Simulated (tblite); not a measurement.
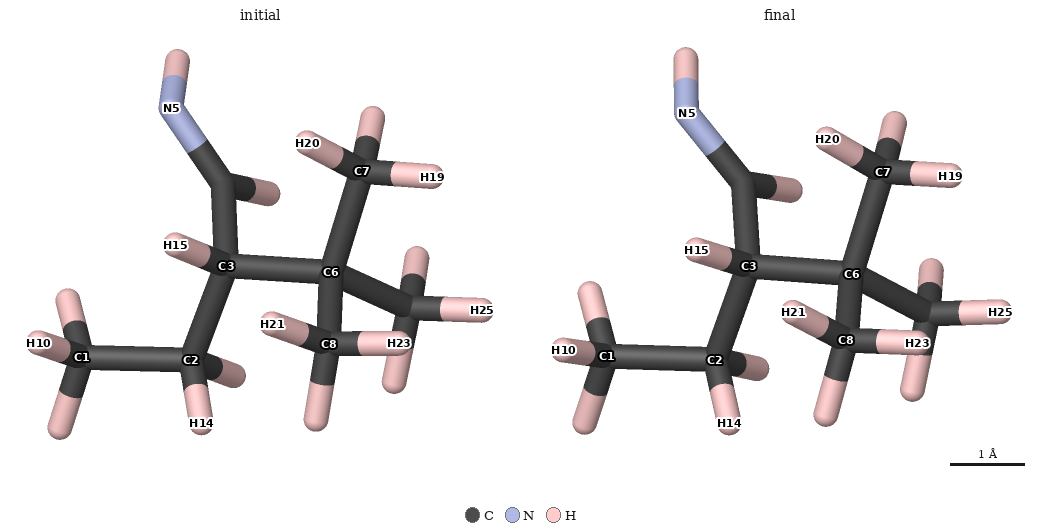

The structure of C$_{8}$H$_{17}$N before (left) and after (right) a relaxation, at one scale.

Style: stick. Shown at a tilt.

The calculation used tblite, GFN2-xTB geometry optimisation, gas phase. 

> Summarise the run.

Over 92 geometry steps the energy falls by 12.3 kJ/mol. The atom that moves furthest after the best rigid fit is an H atom (0.26 Å). By element the largest moves are H 0.26 Å, N 0.14 Å, C 0.10 Å. Among the contacts that change: C–C 1.581 → 1.554 Å, C–H 1.116 → 1.092 Å, C–C 1.520 → 1.497 Å, C–N 1.275 → 1.254 Å. Bond angles that change, for instance: C–N–H 110.7° → 116.0°, N–C–H 120.6° → 124.4°, C–C–H 117.3° → 115.2°. The run took 1.2 s on 1 thread of Arm Neoverse N1 (shared host).
